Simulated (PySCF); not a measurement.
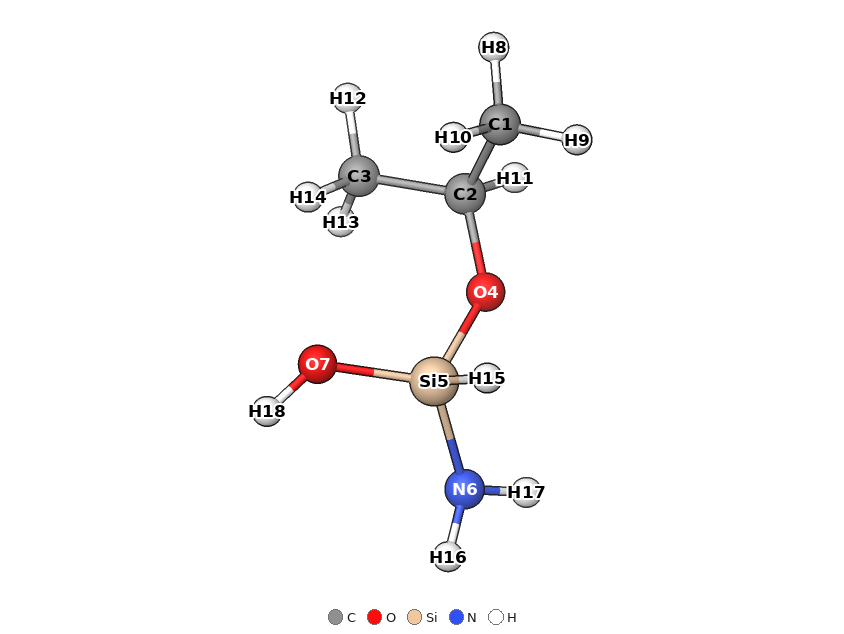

State: charge +1, doublet. The geometry was computed by an optimisation with GFN2-xTB. No frequency run is at hand to confirm it as a minimum. Method: UKS B3LYP, pcH-1 on C H N O Si, non-relativistic (PySCF 2.14.0). Fermi-contact and spin-dipolar terms alone, no spin-orbit part.

Question. Which nucleus has the largest dipolar (anisotropic) hyperfine coupling?

Answer. 17O at O4: principal values −70.7, 35.0, 35.7 MHz.

List the isotropic and dipolar parts for the nuclei with the largest dipolar parts, one of each equivalent set.

```tsv
atom	isotope	a_iso (MHz)	dipolar part (MHz)
O4	17O	−14.6	−70.7, 35.0, 35.7
N6	14N	11.8	−20.8, −20.5, 41.2
H16	1H	−29.0	−24.3, −6.0, 30.3
H17	1H	−28.1	−22.5, −6.7, 29.2
C2	13C	−15.2	−9.6, −7.2, 16.8
C1	13C	15.8	−7.7, −7.4, 15.1
H11	1H	197.0	−7.1, −5.1, 12.2
O7	17O	5.8	−10.0, 4.6, 5.3
```

The geometry is semi-empirical. Around Si such bond lengths and angles can be off by a tenth of an ångström or more and by several degrees, and values that hang on the shape move with them.

Time and hardware: the PySCF run behind this (18 atoms in its input) took 2 min (wall time) on one thread of Arm Neoverse V1, with a peak memory of 0.97 GiB. The host was shared with other jobs, which can slow a run.
